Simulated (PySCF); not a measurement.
# CHBFO+ (SMILES [O+]#CBF): PBE/aug-cc-pVDZ

What is the vertical singlet–triplet gap of CHBFO+ at PBE/aug-cc-pVDZ? The job is set up through a Python script.

The calculation is run with PySCF 2.14.0.

## Step 1: The structure to begin with

CHBFO+: 5 atoms, total charge +1, spin state singlet. As SMILES, `[O+]#CBF`. Geometry: relaxed at GFN2-xTB.

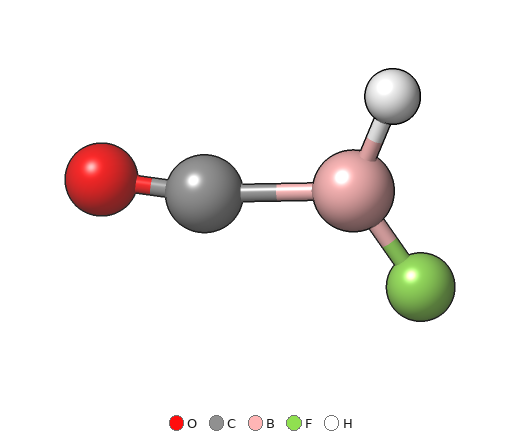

The structure, seen from a chosen angle (oxygen red, carbon grey, boron pink, fluorine green, hydrogen white).

## Step 2: The energy at PBE/aug-cc-pVDZ

run.py reads:

```python
from pyscf import gto, dft

mol = gto.M(
    atom='''
O        0.493970      -1.218080       1.588380
C        0.146750      -0.620160       0.729320
B       -0.132910       0.380610      -0.483230
F       -1.214410       0.281190      -1.136490
H        0.706590       1.176430      -0.697970
''',
    max_memory=1860,
    basis='aug-cc-pvdz',
    verbose=3,
    charge=1,
)

mf = dft.RKS(mol, xc='pbe')
mf.grids.level = 3
mf.conv_tol = 1e-10
mf.kernel()
if not mf.converged:
    mf = mf.newton().run(mf.mo_coeff, mf.mo_occ)

e_tot = mf.e_tot
print('Final energy', e_tot)
```

Started as:

```bash
OMP_NUM_THREADS=1 python run.py
```

The program printed:

```text
converged SCF energy = -238.084459022808
Final energy -238.08445902280815
```

Wall time 6 s (1 thread of Arm Neoverse V1, shared host); peak memory 0.47 GiB.

## Step 3: The triplet

job.py reads:

```python
from pyscf import gto, dft

mol = gto.M(
    atom=[
    ('O', (0.493970, -1.218080, 1.588380)),
    ('C', (0.146750, -0.620160, 0.729320)),
    ('B', (-0.132910, 0.380610, -0.483230)),
    ('F', (-1.214410, 0.281190, -1.136490)),
    ('H', (0.706590, 1.176430, -0.697970)),
],
    charge=1,
    max_memory=1860,
    basis='aug-cc-pvdz',
    verbose=3,
    spin=2,
)

mf = dft.UKS(mol)
mf.xc = 'pbe'
mf.grids.level = 3
mf.conv_tol = 1e-10
mf.kernel()
if not mf.converged:
    mf = mf.newton().run(mf.mo_coeff, mf.mo_occ)

energy = mf.e_tot
print('E = %.10f Eh' % energy)
```

Started as:

```bash
OMP_NUM_THREADS=1 python job.py
```

The program printed:

```text
WARN: HOMO -0.170051043515239 >= LUMO -0.38158042850472

WARN: HOMO -0.453975606289679 >= LUMO -0.564254993199464

WARN: HOMO -0.451886424356376 >= LUMO -0.581516176486839

WARN: HOMO -0.440972751643669 >= LUMO -0.612775308869747

WARN: HOMO -0.433482756477352 >= LUMO -0.614431162044927

WARN: HOMO -0.435754626045625 >= LUMO -0.610109692302493

WARN: HOMO -0.437219615156372 >= LUMO -0.610893608649463

WARN: HOMO -0.436658436905984 >= LUMO -0.610263135020105

WARN: HOMO -0.43680931022279 >= LUMO -0.610392771486402

WARN: HOMO -0.436778155979209 >= LUMO -0.610374586714877

WARN: HOMO -0.436778827481234 >= LUMO -0.610367920064997

WARN: HOMO -0.436779454744758 >= LUMO -0.610365367722298

WARN: HOMO -0.436778833790768 >= LUMO -0.61036641519452

WARN: HOMO -0.436778907192551 >= LUMO -0.610366386383593

converged SCF energy = -237.916457362307  <S^2> = 2.0025346  2S+1 = 3.0016892
E = -237.9164573623 Eh
```

Wall time 12 s (1 thread of Arm Neoverse V1, shared host); peak memory 0.48 GiB.

## Step 4: Outcome

At PBE/aug-cc-pVDZ:

```
                                        quantity          value
                           singlet: total energy  -238.08446 Eh
                            singlet: HOMO energy      -15.92 eV
                            singlet: LUMO energy      -11.77 eV
                          singlet: HOMO–LUMO gap        4.15 eV
                           triplet: total energy  -237.91646 Eh
     triplet: HOMO energy (highest over α and β)      -11.89 eV
                                   triplet: ⟨S²⟩          2.003
vertical energy of the triplet above the singlet       4.572 eV
```

**Reading.** At this shape the triplet lies 4.57 eV (105 kcal/mol) above the singlet. Mulliken charges (singlet) run from -0.14 on F4 to +0.58 on H5; in a basis this large or diffuse they mean little. Mulliken charges (triplet) run from +0.00 on F4 to +0.65 on H5; in a basis this large or diffuse they mean little.
